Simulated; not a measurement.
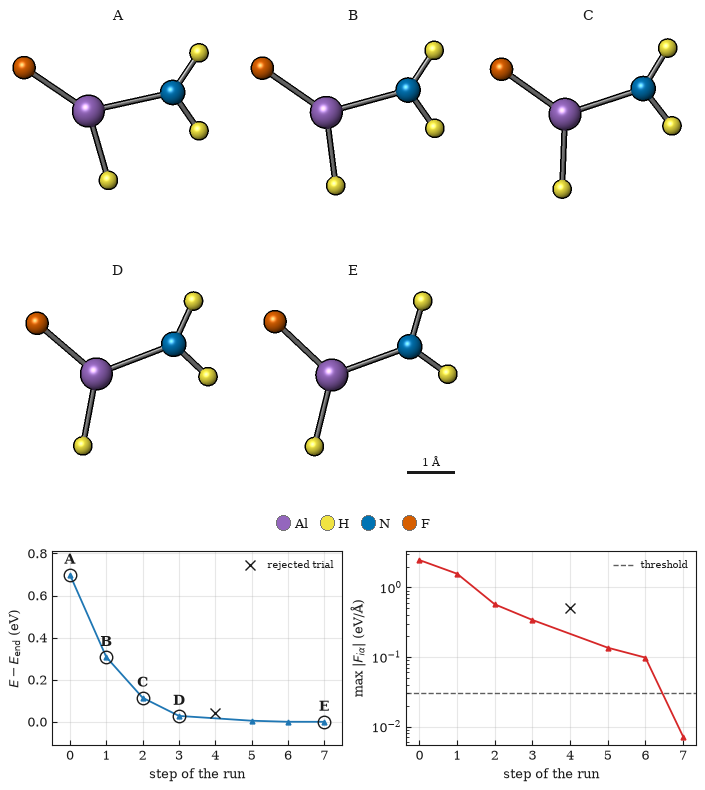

Frames of a relaxation of AlNH₃F, marked on the history of the run. Style: ball-and-stick. Shown face on.

The run was meant to prepare an end point of a later path (reaction) calculation, from a guessed geometry; whether the relaxed structure still is that end point isn't judged here.

Computed with an electronic-structure code, RKS r2SCAN-D4/def2-SVPD.

Input
```yaml
crystal:
  periodic: [false, false, false]
  atoms:
    - { symbol: Al, position_ang: [0.186966, -0.025105, 0.236462] }
    - { symbol: H, position_ang: [0.518936, -0.622463, 1.622256] }
    - { symbol: "N", position_ang: [2.009532, 0.129042, 0.013867] }
    - { symbol: H, position_ang: [2.532327, -0.310452, 0.768187] }
    - { symbol: H, position_ang: [2.629556, 0.447675, -0.722281] }
    - { symbol: F, position_ang: [-1.126817, 0.381303, -0.709291] }
basis:
  gaussian: { orbitals: def2-SVPD }
hamiltonian:
  xc: r2scan
  dispersion: d4
relax:
  f_tol: 0.03
  max_steps: 50
output:
  orbitals: {}
```

Command:
```bash
dft run input.yaml --threads 2 --pin off --max-ram 3072MiB --backend cpu --events-out ev --progress --plain --runs-dir out
```

What happens along the run?

Answer. The energy falls by 0.699 eV in 6 accepted moves (7 points after the start). The largest force component goes from 2.5 to 0.0072 eV/Å. The line search rejected the trial step at point 4 of the run, counted from 0. H2 moves most after the best rigid fit: 0.66 Å. By element the largest moves are H 0.66 Å, F 0.34 Å, Al 0.26 Å, N 0.06 Å. Near-neighbour distances that change, for instance: Al1–N3 1.843 → 1.770 Å, Al1–H2 1.545 → 1.570 Å, Al1–F6 1.669 → 1.680 Å, N3–H4 1.018 → 1.013 Å. Among the angles between lasting bonds that change: H2–Al1–N3 85.9° → 123.1°, H2–Al1–F6 140.5° → 119.8°, N3–Al1–F6 133.6° → 117.1°. From step 0 to 1: H2 moves most (0.20 Å), energy −0.391 eV. From step 1 to 2: H2 moves most (0.20 Å), energy −0.193 eV. From step 2 to 3: H2 moves most (0.20 Å), energy −0.086 eV. From step 3 to 7: H5 moves most (0.12 Å), energy −0.028 eV.

```csv
step,"E − E(0), eV","largest force component, eV/Å",note
0,0.0000,2.4749,
1,-0.3912,1.5746,
2,-0.5844,0.5714,
3,-0.6707,0.3405,
4,-0.6581,0.5088,rejected
5,-0.6936,0.1360,
6,-0.6986,0.0979,
7,-0.6987,0.0072,
```

The r2SCAN-D4/def2-SVPD relaxation behind this (6 atoms in its input) needed 8.1 s of wall time on 2 threads of Intel Xeon 6975P-C (Granite Rapids), with a peak memory of 0.18 GiB. The host was shared with other jobs. The program was a development build.
